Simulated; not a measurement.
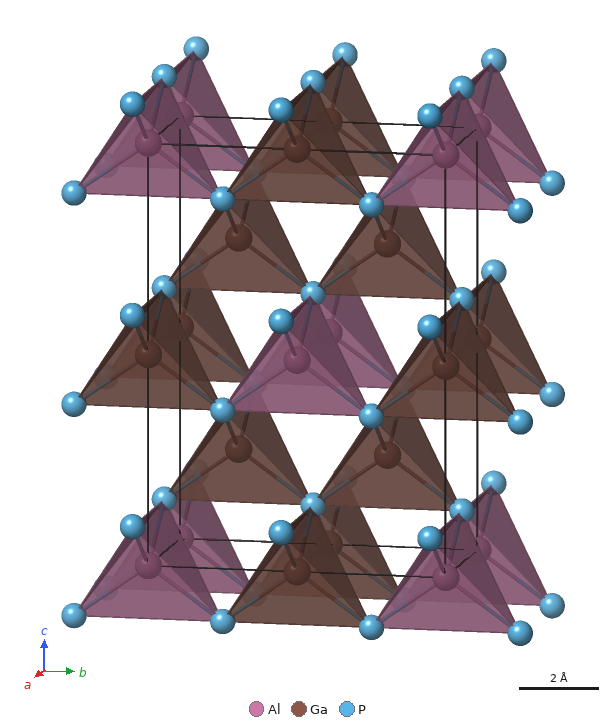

We look at a polyhedral model of the crystal slightly off an axis. One conventional unit cell is framed, with atoms on its boundary repeated. Some neighbours outside the box are added.

AlGa3P4, space group Amm2 (No. 38), a = 3.862 Å, b = 7.721 Å, c = 10.910 Å, α = 90.00°, β = 90.00°, γ = 90.00°. The cell started as a structure type filled with these elements by a generator (whether the compound takes this form wasn't checked). Earlier steps of the study, as a rule a relaxation of our own, may have changed the cell and positions, so they can lie some per cent off the listed ones. A calculation with the program used it as input.

This one geometry was computed with an electronic-structure code (DFT, plane waves, PAW) at five levels of theory: HSE06, PBE, PBE with spin-orbit coupling, r2SCAN and PBE0. It was relaxed beforehand with r2SCAN.

Which level gives the highest pressure at this volume, and what does that say about its equilibrium volume?

Answer. Highest: PBE (2.2 GPa) and PBE with spin-orbit coupling (2.2 GPa), which points to the largest equilibrium volume. Lowest, with the smallest volume: HSE06 (0.5 GPa), r2SCAN (0.0 GPa) and PBE0 (0.3 GPa). Levels within 0.5 GPa of each other can't be told apart.

How does the band gap change with the level of theory?

Answer. PBE with spin-orbit coupling: a gap of 1.55 eV, indirect; PBE: a gap of 1.57 eV, indirect; r2SCAN: a gap of 1.87 eV, indirect; HSE06: a gap of 2.26 eV, indirect; PBE0: a gap of 2.94 eV, indirect.

Collect the results in a table.

Answer.
| level | cutoff (eV) | k-mesh of the run's cell | gap (eV) | pressure (GPa) |
| --- | --- | --- | --- | --- |
| HSE06 | 420 | 4×2×2 | 2.26 | 0.5 |
| PBE | 420 | 6×4×4 | 1.57 | 2.2 |
| PBE with spin-orbit coupling | 420 | 6×4×4 | 1.55 | 2.2 |
| r2SCAN | 500 | 6×4×4 | 1.87 | 0.0 |
| PBE0 | 420 | 4×2×2 | 2.94 | 0.3 |

Gaps are taken on the k-mesh, the band path or extra points of each run.

Time and hardware: 5 timed runs behind this (inputs of 8 atoms) took 8 to 53 s of wall time each (median 27 s), on 4 threads of Intel Xeon at 2.6 GHz (Ice Lake). Of these: r2SCAN single point, 8 s; PBE band structure, 9.8 s; HSE06 single point, 52 s; PBE0 single point, 53 s. Launch command: `dft run input.yaml --threads 4 --pin off --max-ram 6451MiB --backend cpu --events-out ev --progress --plain --runs-dir out`. The times give a sense of scale, and aren't a controlled comparison. The hosts were shared with other jobs. The program was a development build.
